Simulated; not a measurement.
**Geometry relaxation, with input and output: GaAsH (part 1 of 2)**

The run: geometry relaxation of GaAsH (slab, 3 atoms in the cell). Method and program: DFT PBE+D3(BJ), scalar-relativistic, plane waves, PAW, PAW set soft_1, spin-polarised.

The input holds or restrains some coordinates. Forces given for the steps count only the free coordinates. Figures and captions count atoms from 1; the log counts them from 0 in places.

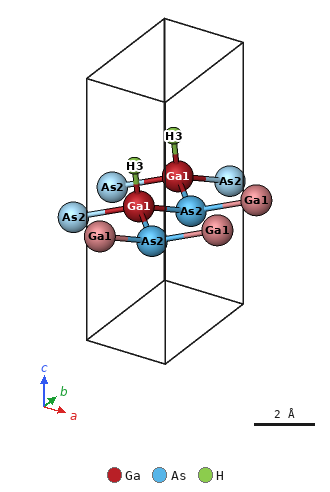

The starting structure (ball-and-stick view of the 1 × 2 repeat of the cell, with the vacuum cut short, seen slightly off an axis; neighbours outside the cell are drawn fainter; atoms are numbered from 1 in the order of the input). An atom can appear more than once, as a periodic image. Near neighbours in the periodic cell (some may lie outside the picture): Ga has 3 As at 2.40 Å and 1 H at 1.60 Å; As has 3 Ga at 2.40 Å; H has 1 Ga at 1.60 Å.

**The input**
```yaml
crystal:
  lattice:
    - [4.0241507464, 0.0, 0.0]
    - [-2.0120753732, 3.4850167751, 0.0]
    - [0.0, 0.0, 16.0876032305]
  atoms:
    - { symbol: Ga, position: [0.3333333333, 0.6666666667, 0.2851638721] }
    - { symbol: As, position: [0.6666666667, 0.3333333333, 0.2486386532] }
    - { symbol: H, position: [0.3333333333, 1.5555555556, 0.3804558162], spin: 1.0 }
basis:
  ecutwfc: 420
kpoints:
  mp_grid: { grid: [9, 9, 1] }
hamiltonian:
  xc: pbe
  pseudopotentials: { kind: paw, paw: { folder: soft_1 } }
  dispersion: d3bj
scf:
  occupations: { method: gaussian, width: 0.05 }
output:
  forces: true
  eigenvalues: true
  populations: true
magnetization:
  spin_polarized: true
relax:
  adjacent_minimum: "off"
  f_tol: 0.025
  max_steps: 16
  constraints: [{ sites: [0, 1] }, { sites: [2], fix: xy }]
efield:
  axis: 3
  dipole_correction: true
  ramp_width: 0.04
```

Run as:
```bash
dft run input.yaml --threads 1 --pin off --max-ram 3072MiB --backend cpu --events-out ev --progress --plain --runs-dir out
```

**Log**
```
Engine: dft, aarch64-unknown-linux-gnu
Pseudopotentials: kind: paw
Pseudopotential: Ga, paw, valence charge 13, recommended cutoff 420 eV (normal), [file]
Pseudopotential: As, paw, valence charge 15, recommended cutoff 420 eV (normal), [file]
Pseudopotential: H, paw, valence charge 1, recommended cutoff 420 eV (normal), [file]
Functional definition: PBE
  parameter kappa = 0.804
  parameter beta = 0.06672455060314922
  exchange = pbe_x(kappa = kappa, mu = beta*pi^2/3)
  correlation = pbe_c(beta = beta)
Crystal: 3 atoms, lattice volume = 225.616 Å³
Basis set: ecut = 420 eV, 4421 PW (Γ), exchange–correlation on 54×54×216 points (8 copies of the dense FFT grid, shifted against one another)
Bands: 19, of which v1, the nominal top of the filled ones, is band 15 counted from 1 (14 counted from 0)
Symmetry: 1 space group operations
k-points: 41 of 81 (time reversal used)
Non-local potential: Ga, projectors of the file, l = 0: 2, l = 1: 2, l = 2: 3, l = 3: 1
Non-local potential: As, projectors of the file, l = 0: 2, l = 1: 2, l = 2: 3, l = 3: 1
Non-local potential: H, projectors of the file, l = 0: 2, l = 1: 1
PAW form: soft (Blöchl's): semilocal exchange-correlation on the pseudo side does not see the compensation charge
PAW one-centre angular grid: Ga, 590 points (default); XC on 64 Gauss nodes
PAW one-centre angular grid: As, 590 points (default); XC on 64 Gauss nodes
PAW one-centre angular grid: H, 110 points (default); XC on 64 Gauss nodes
Initial density: superposition of atomic densities (neutral atoms: chi_scale 0, normalization atom)
Starting moments: Σ|m| = 1 μB on 1 of 3 sites
Initial wavefunctions: pseudopotential atomic-orbital guess
Functional: x = pbe(κ = 0.804, μ = 0.2195149727645171), c = pbe(β = 0.06672455060314922)
iter 1 solved again at ethr=2.91e-3 eV; its pass at ethr=3.10e-3 eV (dr2=8.45e-1 eV) is discarded
SCF iter   1: F=—  HF=-8653.794389 eV  |F-HF|=—  |Δ(HF+E_count)|=         —  Δρ=1.43e-2 (↑1.06e-2 ↓1.43e-2)  dr2=8.47e-1  dr2_m=1.23e-1  M=0.744 μB ∫|m|=0.808 μB  β_m=0.30  ethr=2.91e-3  p=0.000 e·Å  D=1.22e-6 V/Å  ΔV_dip=-0.00 eV  dr2_dipole=9.86e-4  V_vac-E_F(+/−)=6.48/6.48 eV  ⟨swp⟩=1.0  Hψ=11231  notcnv=0
efield: sawtooth ramp at fractional position 0.7945 (placed from the atoms, in the widest stretch of the axis that holds none; the zero of the levels goes with the place), width 0.0400; the density the first Hamiltonian is built on has a dipole p = 0.000 e·Å; the dipole correction subtracts the counter field D = 1.22e-6 V/Å, which shifts the + side's vacuum level by -0.00 eV against the − side's; the planar-averaged density in the ramp window peaks in size at 6.1e-6 e/Å³
preconditioner: auto → LDOS  [metal: Δε(μ)=0.010 eV  Ē_g=14.298 eV  σ=0.050 eV  W_gap=0.12  n_scr=26 (ndim 8)  ℏωp=10.8 eV  f_vac=0.676  D(μ)=3.42/eV (n_scr^D=8)]
spin=Collinear: LDOS preconditioning applied to the charge; magnetization (m = ρ↑ − ρ↓) channel mixes plain (no charge-response kernel on spin).
SCF iter   2: F=—  HF=-8654.020791 eV  |F-HF|=—  |Δ(HF+E_count)|=   2.26e-1  Δρ=1.33e-2 (↑7.67e-3 ↓1.33e-2)  dr2=6.19e-1  dr2_m=9.84e-2  M=0.742 μB ∫|m|=0.795 μB  β_m=0.30  ethr=2.91e-3  p=0.013 e·Å  D=1.05e-2 V/Å  ΔV_dip=-0.17 eV  dr2_dipole=1.76e-2  V_vac-E_F(+/−)=6.18/6.35 eV  ⟨swp⟩=2.7  Hψ=2365  notcnv=0  defer=8  κ⁻¹=1.0e0(r=1)
SCF iter   3: F=—  HF=-8654.145856 eV  |F-HF|=—  |Δ(HF+E_count)|=   1.25e-1  Δρ=1.14e-2 (↑5.59e-3 ↓1.14e-2)  dr2=4.87e-1  dr2_m=6.97e-2  M=0.805 μB ∫|m|=0.846 μB  β_m=0.30  ethr=2.14e-3  p=0.023 e·Å  D=1.82e-2 V/Å  ΔV_dip=-0.29 eV  dr2_dipole=3.35e-2  V_vac-E_F(+/−)=5.90/6.19 eV  ⟨swp⟩=2.3  Hψ=2138  notcnv=0  defer=24  κ⁻¹=3.2e-2(r=2)
SCF iter   4: F=—  HF=-8654.154840 eV  |F-HF|=—  |Δ(HF+E_count)|=   8.98e-3  Δρ=7.28e-3 (↑3.22e-3 ↓7.28e-3)  dr2=1.48e-1  dr2_m=4.49e-2  M=0.822 μB ∫|m|=0.856 μB  β_m=0.30  ethr=1.68e-3  p=0.028 e·Å  D=2.25e-2 V/Å  ΔV_dip=-0.36 eV  dr2_dipole=2.56e-2  V_vac-E_F(+/−)=5.32/5.68 eV  ⟨swp⟩=2.7  Hψ=2718  notcnv=0  defer=28  κ⁻¹=8.9e-4(r=3)
SCF iter   5: F=—  HF=-8654.198695 eV  |F-HF|=—  |Δ(HF+E_count)|=   4.39e-2  Δρ=6.16e-3 (↑2.54e-3 ↓6.16e-3)  dr2=1.30e-1  dr2_m=2.87e-2  M=0.855 μB ∫|m|=0.885 μB  β_m=0.30  ethr=5.09e-4  p=0.022 e·Å  D=1.77e-2 V/Å  ΔV_dip=-0.28 eV  dr2_dipole=2.39e-2  V_vac-E_F(+/−)=5.29/5.57 eV  ⟨swp⟩=2.0  Hψ=1905  notcnv=0  defer=28  κ⁻¹=5.9e-4(r=4)
SCF iter   6: F=—  HF=-8654.207255 eV  |F-HF|=—  |Δ(HF+E_count)|=   8.56e-3  Δρ=4.15e-3 (↑2.21e-3 ↓4.15e-3)  dr2=4.01e-2  dr2_m=1.67e-2  M=0.856 μB ∫|m|=0.884 μB  β_m=0.30  ethr=4.49e-4  p=-0.003 e·Å  D=-2.12e-3 V/Å  ΔV_dip=0.03 eV  dr2_dipole=6.73e-3  V_vac-E_F(+/−)=5.31/5.28 eV  ⟨swp⟩=2.8  Hψ=2443  notcnv=0  defer=28  κ⁻¹=5.4e-4(r=5)
SCF iter   7: F=—  HF=-8654.218194 eV  |F-HF|=—  |Δ(HF+E_count)|=   1.09e-2  Δρ=2.81e-3 (↑1.76e-3 ↓2.81e-3)  dr2=8.62e-3  dr2_m=1.01e-2  M=0.864 μB ∫|m|=0.890 μB  β_m=0.30  ethr=1.38e-4  p=-0.023 e·Å  D=-1.81e-2 V/Å  ΔV_dip=0.29 eV  dr2_dipole=1.36e-3  V_vac-E_F(+/−)=5.44/5.15 eV  ⟨swp⟩=2.9  Hψ=2599  notcnv=0  defer=33  κ⁻¹=2.5e-4(r=6)
SCF iter   8: F=—  HF=-8654.227914 eV  |F-HF|=—  |Δ(HF+E_count)|=   9.72e-3  Δρ=2.07e-3 (↑1.53e-3 ↓2.07e-3)  dr2=2.60e-3  dr2_m=6.34e-3  M=0.875 μB ∫|m|=0.901 μB  β_m=0.30  ethr=2.97e-5  p=-0.033 e·Å  D=-2.66e-2 V/Å  ΔV_dip=0.43 eV  dr2_dipole=2.63e-4  V_vac-E_F(+/−)=5.51/5.09 eV  ⟨swp⟩=2.2  Hψ=2165  notcnv=0  defer=33  κ⁻¹=2.3e-4(r=7)
SCF iter   9: F=—  HF=-8654.234402 eV  |F-HF|=—  |Δ(HF+E_count)|=   6.49e-3  Δρ=1.52e-3 (↑1.30e-3 ↓1.52e-3)  dr2=5.33e-4  dr2_m=4.05e-3  M=0.886 μB ∫|m|=0.912 μB  β_m=0.30  ethr=8.98e-6  p=-0.038 e·Å  D=-3.03e-2 V/Å  ΔV_dip=0.49 eV  dr2_dipole=5.92e-5  V_vac-E_F(+/−)=5.55/5.06 eV  ⟨swp⟩=2.0  Hψ=2275  notcnv=0  defer=33  κ⁻¹=4.0e-5(r=8)
SCF iter  10: F=—  HF=-8654.238382 eV  |F-HF|=—  |Δ(HF+E_count)|=   3.98e-3  Δρ=1.25e-3 (↑1.03e-3 ↓1.25e-3)  dr2=3.39e-4  dr2_m=2.69e-3  M=0.900 μB ∫|m|=0.926 μB  β_m=1.20  ethr=1.84e-6  p=-0.039 e·Å  D=-3.16e-2 V/Å  ΔV_dip=0.51 eV  dr2_dipole=4.29e-5  V_vac-E_F(+/−)=5.57/5.06 eV  ⟨swp⟩=2.1  Hψ=2725  notcnv=0  defer=33
Mixer restart at iter 10: flushing history
spin-set hold released at iteration 10 (site moments contracting): the magnetisation degrees of freedom join the quasi-Newton model from the next iteration; the mixer history was flushed
SCF iter  11: F=—  HF=-8654.246767 eV  |F-HF|=—  |Δ(HF+E_count)|=   8.38e-3  Δρ=7.83e-4 (↑4.61e-4 ↓7.83e-4)  dr2=3.83e-3  dr2_m=4.71e-4  M=0.960 μB ∫|m|=0.989 μB  β_m=0.38  ethr=1.17e-6  p=-0.040 e·Å  D=-3.17e-2 V/Å  ΔV_dip=0.51 eV  dr2_dipole=5.57e-4  V_vac-E_F(+/−)=5.56/5.05 eV  ⟨swp⟩=3.0  Hψ=3220  notcnv=0  defer=33
density mixer auto → msr1: a metal under ldos (density of states about μ 0.59 of a free-electron gas's, 26 screened modes)
SCF iter  12: F=—  HF=-8654.246696 eV  |F-HF|=—  |Δ(HF+E_count)|=   7.14e-5  Δρ=6.72e-4 (↑3.62e-4 ↓6.72e-4)  dr2=2.48e-3  dr2_m=3.58e-4  M=0.963 μB ∫|m|=0.993 μB  β_m=0.69  ethr=1.17e-6  p=-0.041 e·Å  D=-3.26e-2 V/Å  ΔV_dip=0.52 eV  dr2_dipole=3.67e-4  V_vac-E_F(+/−)=5.57/5.04 eV  ⟨swp⟩=2.0  Hψ=1971  notcnv=0  defer=33
SCF iter  13: F=—  HF=-8654.247174 eV  |F-HF|=—  |Δ(HF+E_count)|=   4.78e-4  Δρ=1.76e-4 (↑9.47e-5 ↓1.76e-4)  dr2=2.88e-4  dr2_m=1.24e-5  M=0.984 μB ∫|m|=1.018 μB  β_m=0.78  ethr=1.17e-6  p=-0.046 e·Å  D=-3.66e-2 V/Å  ΔV_dip=0.59 eV  dr2_dipole=5.51e-5  V_vac-E_F(+/−)=5.61/5.02 eV  ⟨swp⟩=2.8  Hψ=3119  notcnv=0  defer=33
SCF iter  14: F=—  HF=-8654.247204 eV  |F-HF|=—  |Δ(HF+E_count)|=   3.08e-5  Δρ=6.32e-5 (↑2.33e-5 ↓6.32e-5)  dr2=1.44e-5  dr2_m=2.02e-6  M=0.986 μB ∫|m|=1.021 μB  β_m=0.77  ethr=5.39e-8  p=-0.048 e·Å  D=-3.84e-2 V/Å  ΔV_dip=0.62 eV  dr2_dipole=3.40e-7  V_vac-E_F(+/−)=5.63/5.01 eV  ⟨swp⟩=8.4  Hψ=9115  notcnv=0
SCF iter  15: F=—  HF=-8654.247216 eV  |F-HF|=—  |Δ(HF+E_count)|=   1.12e-5  Δρ=1.41e-5 (↑1.26e-5 ↓1.41e-5)  dr2=5.23e-7  dr2_m=2.45e-7  M=0.987 μB ∫|m|=1.022 μB  β_m=0.78  ethr=4.97e-8  p=-0.048 e·Å  D=-3.87e-2 V/Å  ΔV_dip=0.62 eV  dr2_dipole=4.94e-8  V_vac-E_F(+/−)=5.63/5.01 eV  ⟨swp⟩=8.5  Hψ=7601  notcnv=0
SCF iter  16: F=-8654.247217 eV  HF=-8654.247217 eV  |F-HF|=2.44e-8  |Δ(HF+E_count)|=   1.52e-6  Δρ=6.94e-6 (↑6.94e-6 ↓6.94e-6)  dr2=1.22e-7  dr2_m=5.77e-8  M=0.987 μB ∫|m|=1.022 μB  ethr=1.80e-9  p=-0.048 e·Å  D=-3.87e-2 V/Å  ΔV_dip=0.62 eV  dr2_dipole=4.30e-11  V_vac-E_F(+/−)=5.63/5.01 eV  ⟨swp⟩=6.4  Hψ=6078  notcnv=0
SCF 1 converged in 16 iterations: F = -8654.247217 eV  dr2 = 1.22e-7
  greatest PAW one-centre occupation: 0.999 electrons in one spin orbital (limit 2), on the As atom at site 1 (counted from 0), in its partial waves of l = 2
relax step   1: F+E_penalty+E_count = -8654.24721713 eV  Δ(F+E_penalty+E_count) = +0.000e0 eV  max|allowed force component| = 9.253e-2 eV/Å  Δτ_max = 0.0000 Å  (16 SCF iters, dr2 threshold 1.56e-5 eV, accepted)
Initial density: handed on by an earlier stage of this run
Starting moments: Σ|m| = 1 μB on 1 of 3 sites; this step starts from the density that it was given
Initial wavefunctions: those handed on with the density
iter 1 solved again at ethr=2.44e-7 eV; its pass at ethr=3.10e-3 eV (dr2=7.08e-5 eV) is discarded
```

Cost: the PBE+D3(BJ) relaxation behind this (3 atoms in its input) took 4.1 min of wall time on one thread of Arm Neoverse N1, with a peak memory of 0.62 GiB. The host was shared, so the time is rough. The program was a development build.
